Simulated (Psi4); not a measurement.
# Run report: BH3, single-point calculation

System: BH3, SMILES [H]B([H])[H].
Method: CCSD/cc-pVTZ-DK, RHF (Psi4 1.11).

The geometry comes from this level: GFN2-xTB.

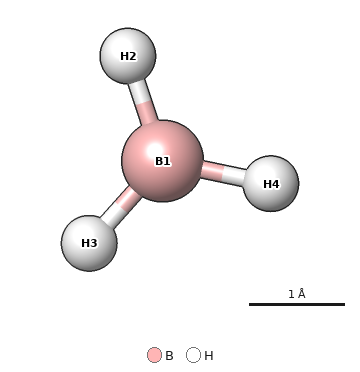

**Figure 1.** The input geometry (ball-and-stick view, seen on its broad side; atoms are numbered from 1 in the order of the input). Bond lengths as drawn: B–H 1.16 Å.

The input (run.py)
```python
import psi4

psi4.set_memory(1600000000)
psi4.set_num_threads(1)
psi4.core.set_output_file('run.log', False)

geom = psi4.geometry("""
0 1
B
H 1 1.164325
H 1 1.164506 2 119.99004
H 1 1.16484 2 119.99968 3 -179.68184
""")

psi4.set_options({
    'scf_type': 'cd',
    'freeze_core': True,
    'level_shift': 0.5,
    'maxiter': 100,
})

e = psi4.energy('ccsd/cc-pVTZ-DK', molecule=geom)
print('E =', round(e, 9))
for k, v in sorted(psi4.core.scalar_variables().items()):
    print(f'{k:45s} {v:18.10f}')
```

Hardware: 1 thread of Intel Xeon (Granite Rapids), 64 GiB of memory available, shared host.

Command:
```bash
python run.py
```

The program's output
```
=> Loading Basis Set <=

    Name: CC-PVTZ-DK
    Role: ORBITAL
    Keyword: BASIS

         ---------------------------------------------------------
                                   SCF
                              RHF Reference
                        1 Threads,   1525 MiB Core
         ---------------------------------------------------------

  ==> Geometry <==

    Molecular point group: c1
    Full point group: C1

    Geometry (in Angstrom), charge = 0, multiplicity = 1:

       Center              X                  Y                   Z               Mass
    ------------   -----------------  -----------------  -----------------  -----------------
         B            0.000402309633     0.000012622376     0.000011997143    11.009305360000
         H            0.000402309633     0.000012622376     1.164336997143     1.007825032230
         H            0.000402309633     1.008605601827    -0.582065683100     1.007825032230
         H           -0.005199379726    -1.008756108839    -0.582402368751     1.007825032230

  Running in c1 symmetry.

  Rotational constants: A =      8.22544  B =      8.21934  C =      4.11121 [cm^-1]
  Rotational constants: A = 246592.49856  B = 246409.52852  C = 123250.98683 [MHz]
  Nuclear repulsion =    7.603081197506819

  Charge       = 0
  Multiplicity = 1
  Electrons    = 8
  Nalpha       = 4
  Nbeta        = 4

  ==> Algorithm <==

  SCF Algorithm Type is CD.
  DIIS enabled.
  MOM disabled.
  Fractional occupation disabled.
  Guess Type is SAD.
  Energy threshold   = 1.00e-08
  Density threshold  = 1.00e-08
  Integral threshold = 1.00e-12

  ==> Primary Basis <==

  Basis Set: CC-PVTZ-DK
    Blend: CC-PVTZ-DK
    Number of shells: 28
    Number of basis functions: 72
    Number of Cartesian functions: 80
    Spherical Harmonics?: true
    Max angular momentum: 3

  ==> Integral Setup <==

  ==> CDJK: Cholesky-decomposed J/K Matrices <==

    J tasked:                     Yes
    K tasked:                     Yes
    wK tasked:                     No
    Integrals threads:              1
    Memory [MiB]:                1144
    Algorithm:                   Core
    Integral Cache:              NONE
    Schwarz Cutoff:             1E-12
    Cholesky tolerance:      1.00E-04
    No. Cholesky vectors:         305

  Minimum eigenvalue in the overlap matrix is 2.0073036339E-03.
  Reciprocal condition number of the overlap matrix is 3.6028355884E-04.
    Using symmetric orthogonalization.

  ==> Pre-Iterations <==

  SCF Guess: Superposition of Atomic Densities via on-the-fly atomic UHF (no occupation information).

   -------------------------
    Irrep   Nso     Nmo
   -------------------------
     A         72      72
   -------------------------
    Total      72      72
   -------------------------

  ==> Iterations <==

                        Total Energy        Delta E     RMS |[F,P]|

   @RHF iter SAD:   -25.68398511025051   -2.56840e+01   0.00000e+00
   @RHF iter   1:   -26.39149392482226   -7.07509e-01   1.27947e-03 DIIS/ADIIS
   @RHF iter   2:   -26.39852200934986   -7.02808e-03   3.02546e-04 DIIS/ADIIS
   @RHF iter   3:   -26.39909627577438   -5.74266e-04   6.90618e-05 DIIS
   @RHF iter   4:   -26.39913268579491   -3.64100e-05   1.12902e-05 DIIS
   @RHF iter   5:   -26.39913361839502   -9.32600e-07   7.03571e-07 DIIS
   @RHF iter   6:   -26.39913362173442   -3.33941e-09   5.58774e-08 DIIS
   @RHF iter   7:   -26.39913362175238   -1.79590e-11   7.02665e-09 DIIS
  Energy and wave function converged.

  ==> Post-Iterations <==

    Orbital Energies [Eh]
    ---------------------

    Doubly Occupied:

       1A     -7.602474     2A     -0.710494     3A     -0.502988
       4A     -0.502938

    Virtual:

       5A      0.060937     6A      0.209466     7A      0.209494
       8A      0.217964     9A      0.283455    10A      0.283477
      11A      0.326657    12A      0.356306    13A      0.526354
      14A      0.526357    15A      0.564262    16A      0.564303
      17A      0.598618    18A      0.782321    19A      0.881117
      20A      0.881259    21A      0.952527    22A      1.125081
      23A      1.143899    24A      1.143914    25A      1.213825
      26A      1.214025    27A      1.465418    28A      1.465644
      29A      1.559398    30A      1.686375    31A      1.729328
      32A      1.729491    33A      1.918534    34A      2.011568
      35A      2.011610    36A      2.139971    37A      2.140027
      38A      2.206127    39A      2.251140    40A      2.283072
      41A      2.283301    42A      2.431653    43A      2.808561
      44A      2.808732    45A      3.065483    46A      3.065739
      47A      3.336760    48A      3.485773    49A      3.813565
      50A      3.813734    51A      3.918377    52A      3.918781
      53A      4.097411    54A      4.111361    55A      4.144720
      56A      4.293387    57A      4.293445    58A      4.294243
      59A      4.294541    60A      4.480253    61A      4.630414
      62A      4.630428    63A      4.767470    64A      4.820835
      65A      4.821385    66A      5.036661    67A      5.037174
      68A      5.231718    69A      5.231982    70A      5.454540
      71A      5.832073    72A     10.148450

    Final Occupation by Irrep:
              A
    DOCC [     4 ]
    NA   [     4 ]
    NB   [     4 ]

  @RHF Final Energy:   -26.39913362175238

   => Energetics <=

    Nuclear Repulsion Energy =              7.6030811975068193
    One-Electron Energy =                 -49.3666411078671956
    Two-Electron Energy =                  15.3644262886079925
    Total Energy =                        -26.3991336217523838

Computation Completed

Properties will be evaluated at   0.000000,   0.000000,   0.000000 [a0]

Properties computed using the SCF density matrix

 Multipole Moments:

 ------------------------------------------------------------------------------------
     Multipole            Electronic (a.u.)      Nuclear  (a.u.)        Total (a.u.)
 ------------------------------------------------------------------------------------

 L = 1.  Multiply by 2.5417464519 to convert [e a0] to [Debye]
 Dipole X            :          0.0063225           -0.0045036            0.0018189
 Dipole Y            :          0.0002855           -0.0001413            0.0001442
 Dipole Z            :          0.0002957           -0.0001343            0.0001614
 Magnitude           :                                                    0.0018317

 ------------------------------------------------------------------------------------

	total time  =          1 seconds =       0.02 minutes
 MINTS: Wrapper to libmints.

   Calculation information:
      Number of threads:                 1
      Number of atoms:                   4
      Number of AO shells:              28
      Number of SO shells:              28
      Number of primitives:             50
      Number of atomic orbitals:        80
      Number of basis functions:        72

      Number of irreps:                  1
      Integral cutoff                 1.00e-12
      Number of functions per irrep: [  72 ]

 OEINTS: Overlap, kinetic, potential, dipole, and quadrupole integrals
         stored in file 35.

      Computing two-electron integrals...done
      Computed 2577504 non-zero two-electron integrals.
        Stored in file 33.

	Wfn Parameters:
	--------------------
	Wavefunction         = CCSD
	Number of irreps     = 1
	Number of MOs        = 72
	Number of active MOs = 71
	AO-Basis             = NONE
	Semicanonical        = false
	Reference            = RHF
	Print Level          = 1

	IRREP	# MOs	# FZDC	# DOCC	# SOCC	# VIRT	# FZVR
	-----	-----	------	------	------	------	------
	 A	   72	    1	    3	    0	    68	    0
	Transforming integrals...
	IWL integrals will be deleted.
	(OO|OO)...
	Presorting SO-basis two-electron integrals.
	Sorting File: SO Ints (nn|nn) nbuckets = 1
	Constructing frozen core operators
	Starting first half-transformation.
	Sorting half-transformed integrals.
	First half integral transformation complete.
	Starting second half-transformation.
	Two-electron integral transformation complete.
	(OO|OV)...
	Starting second half-transformation.
	Two-electron integral transformation complete.
	(OO|VV)...
	Starting second half-transformation.
	Two-electron integral transformation complete.
	(OV|OO)...
	Starting first half-transformation.
	Sorting half-transformed integrals.
	First half integral transformation complete.
	Starting second half-transformation.
	Two-electron integral transformation complete.
	(OV|OV)...
	Starting second half-transformation.
	Two-electron integral transformation complete.
	(OV|VV)...
	Starting second half-transformation.
	Two-electron integral transformation complete.
	(VV|OO)...
	Starting first half-transformation.
	Sorting half-transformed integrals.
	First half integral transformation complete.
	Starting second half-transformation.
	Two-electron integral transformation complete.
	(VV|OV)...
	Starting second half-transformation.
	Two-electron integral transformation complete.
	(VV|VV)...
	Starting second half-transformation.
	Two-electron integral transformation complete.
	Frozen core energy     =    -24.71092934005814

	Size of irrep 0 of <ab|cd> integrals:     21.381 (MW) /    171.051 (MB)
	Total:                                    21.381 (MW) /    171.051 (MB)

	Size of irrep 0 of <ia|bc> integrals:      0.943 (MW) /      7.546 (MB)
	Total:                                     0.943 (MW) /      7.546 (MB)

	Size of irrep 0 of tijab amplitudes:       0.042 (MW) /      0.333 (MB)
	Total:                                     0.042 (MW) /      0.333 (MB)

	Nuclear Rep. energy          =      7.60308119750682
	SCF energy                   =    -26.39913362175238
	One-electron energy          =    -15.14973897681333
	Two-electron energy          =      5.85847543628765
	Reference energy             =    -26.39911168307700

	total time  =          1 seconds =       0.02 minutes
            **************************
            *                        *
            *        CCENERGY        *
            *                        *
            **************************

    Nuclear Rep. energy (wfn)     =    7.603081197506819
    SCF energy          (wfn)     =  -26.399133621752384
    Reference energy    (file100) =  -26.399111683076995

    Input parameters:
    -----------------
    Wave function   =     CCSD
    Reference wfn   =     RHF
    Brueckner       =     No
    Memory (Mbytes) =     1600.0
    Maxiter         =    100
    R_Convergence   =     1.0e-07
    E_Convergence   =     1.0e-06
    Restart         =     Yes
    DIIS            =     Yes
    AO Basis        =     NONE
    ABCD            =     NEW
    Cache Level     =     2
    Cache Type      =     LOW
    Print Level     =     1
    Num. of threads =     1
    # Amps to Print =     10
    Print MP2 Amps? =     No
    Analyze T2 Amps =     No
    Print Pair Ener =     No
    Local CC        =     No
    SCS-MP2         =     False
    SCSN-MP2        =     False
    SCS-CCSD        =     False

MP2 correlation energy -0.1134113786270033
                Solving CC Amplitude Equations
                ------------------------------
  Iter             Energy              RMS        T1Diag      D1Diag    New D1Diag    D2Diag
  ----     ---------------------    ---------   ----------  ----------  ----------   --------
     0        -0.113411378627003    0.000e+00    0.000000    0.000000    0.000000    0.109665
     1        -0.129400854497826    3.935e-02    0.004021    0.005778    0.005778    0.129157
     2        -0.134784576018802    1.254e-02    0.005642    0.008407    0.008407    0.137275
     3        -0.134887598254975    1.861e-03    0.006001    0.008999    0.008999    0.137854
     4        -0.134886060183980    4.381e-04    0.006074    0.009121    0.009121    0.137921
     5        -0.134881758581670    1.216e-04    0.006099    0.009156    0.009156    0.137908
     6        -0.134882028118278    3.409e-05    0.006105    0.009164    0.009164    0.137904
     7        -0.134882379663875    9.716e-06    0.006105    0.009165    0.009165    0.137903
     8        -0.134882312807171    2.498e-06    0.006105    0.009165    0.009165    0.137903
     9        -0.134882301313106    4.758e-07    0.006105    0.009165    0.009165    0.137903
    10        -0.134882305842287    1.264e-07    0.006105    0.009165    0.009165    0.137903
    11        -0.134882305606057    2.582e-08    0.006105    0.009165    0.009165    0.137903

    Iterations converged.

    Largest TIA Amplitudes:
              0  12         0.0061874071
              0   3        -0.0054365070
              2   4         0.0049143725
              1   5        -0.0049080389
              2  10         0.0044769606
              1  11         0.0044757926
              2  26         0.0030614947
              1  27         0.0030595492
              1   1        -0.0029244840
              2   2        -0.0029237479

    Largest TIjAb Amplitudes:
      0   0   0   0        -0.0375554857
      2   2   4   4        -0.0265310728
      1   1   5   5        -0.0265238906
      0   0   0   7         0.0256011811
      0   0   7   0         0.0256011811
      0   1   0   9         0.0226212078
      1   0   9   0         0.0226212078
      0   2   0   8         0.0226207629
      2   0   8   0         0.0226207629
      2   2  10  10        -0.0225262755

    SCF energy       (wfn)                    =  -26.399133621752384
    Reference energy (file100)                =  -26.399111683076995

    Opposite-spin MP2 correlation energy      =   -0.101963557792657
    Same-spin MP2 correlation energy          =   -0.011447820834346
    Singles MP2 correlation energy            =   -0.000000000000000
    MP2 correlation energy                    =   -0.113411378627003
      * MP2 total energy                      =  -26.512523061703998

    Opposite-spin CCSD correlation energy     =   -0.122553697249509
    Same-spin CCSD correlation energy         =   -0.012328608356548
    Singles CCSD correlation energy           =    0.000000000000000
    CCSD correlation energy                   =   -0.134882305606057
      * CCSD total energy                     =  -26.533993988683051
```

Standard output
```
E = -26.533993989
CC D1 DIAGNOSTIC                                    0.0091650507
CC D2 DIAGNOSTIC                                    0.1379030386
CC NEW D1 DIAGNOSTIC                                0.0091650507
CC T1 DIAGNOSTIC                                    0.0061052381
CCSD CORRELATION ENERGY                            -0.1348823056
CCSD DOUBLES ENERGY                                -0.1348823056
CCSD ITERATIONS                                    11.0000000000
CCSD OPPOSITE-SPIN CORRELATION ENERGY              -0.1225536972
CCSD SAME-SPIN CORRELATION ENERGY                  -0.0123286084
CCSD SINGLES ENERGY                                 0.0000000000
CCSD TOTAL ENERGY                                 -26.5339939887
CURRENT CORRELATION ENERGY                         -0.1348823056
CURRENT ENERGY                                    -26.5339939887
CURRENT REFERENCE ENERGY                          -26.3991336218
DD SOLVATION ENERGY                                 0.0000000000
HF KINETIC ENERGY                                  26.4819597195
HF POTENTIAL ENERGY                               -52.8810933413
HF TOTAL ENERGY                                   -26.3991336218
HF VIRIAL RATIO                                     1.9968723577
MP2 CORRELATION ENERGY                             -0.1134113786
MP2 DOUBLES ENERGY                                 -0.1134113786
MP2 OPPOSITE-SPIN CORRELATION ENERGY               -0.1019635578
MP2 SAME-SPIN CORRELATION ENERGY                   -0.0114478208
MP2 SINGLES ENERGY                                 -0.0000000000
MP2 TOTAL ENERGY                                  -26.5125230617
NUCLEAR REPULSION ENERGY                            7.6030811975
ONE-ELECTRON ENERGY                               -49.3666411079
PCM POLARIZATION ENERGY                             0.0000000000
PE ENERGY                                           0.0000000000
SCF ITERATION ENERGY                              -26.3991336218
SCF ITERATIONS                                      7.0000000000
SCF TOTAL ENERGY                                  -26.3991336218
TWO-ELECTRON ENERGY                                15.3644262886
```

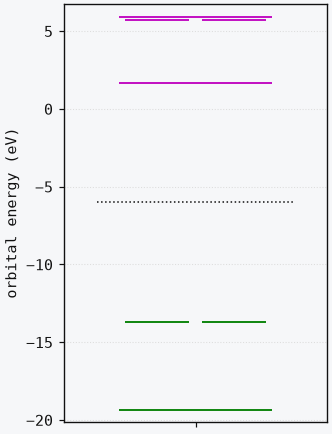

**Figure 2.** Orbital energies near the frontier (SCF reference); the dotted line parts filled from empty levels, and levels within 0.02 eV of each other stand side by side. Highest filled −13.69 eV, lowest empty 1.66 eV, 15.35 eV apart.

Key numbers

- outcome: converged
- total energy: −26.533994 hartree
- SCF energy: −26.399134 hartree
- MP2 energy: −26.512523 hartree
- CCSD energy: −26.533994 hartree
- correlation energy: −0.134882 hartree
- basis functions: 72
- T1 diagnostic: 0.006
- HOMO of the SCF reference: −13.69 eV
- LUMO of the SCF reference: 1.66 eV
- wall time: 5.1 s
- peak memory: 0.55 GiB

Notes

Settings chosen away from the usual ones: level_shift set to 0.5.
